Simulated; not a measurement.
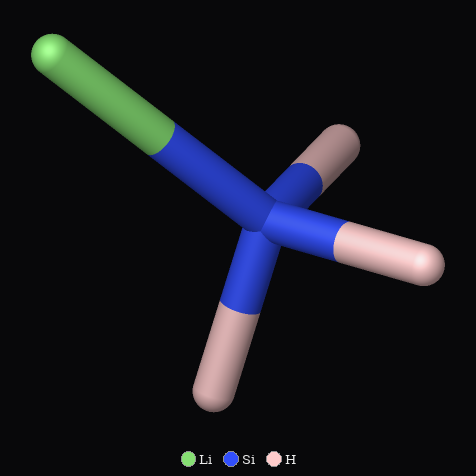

Geometry: atoms displaced at random (about 0.03 Å) from a stationary point of GFN2-xTB. Program: an electronic-structure code.

At this fixed geometry, give dipole (D) at these levels: B97M-V/def2-TZVPP; PBE-D4/def2-TZVPP; PBE0-D4/def2-TZVPP; RHF-CCSD(T) (frozen core)/def2-TZVPP; r2SCAN-D4/def2-TZVPP; r2SCAN0-D4/def2-TZVPP; ωB97M-V/def2-TZVPP.

| level | dipole (D) |
| --- | --- |
| B97M-V/def2-TZVPP | 7.57 |
| PBE-D4/def2-TZVPP | 7.12 |
| PBE0-D4/def2-TZVPP | 7.36 |
| RHF-CCSD(T) (frozen core)/def2-TZVPP | 7.63 |
| r2SCAN-D4/def2-TZVPP | 7.44 |
| r2SCAN0-D4/def2-TZVPP | 7.54 |
| ωB97M-V/def2-TZVPP | 7.44 |

Run times: 7 timed runs behind this (inputs of 5 atoms) took 0.5 to 3.6 s of wall time each (median 1.1 s), on 4 threads (processor not recorded). The program was a development build.
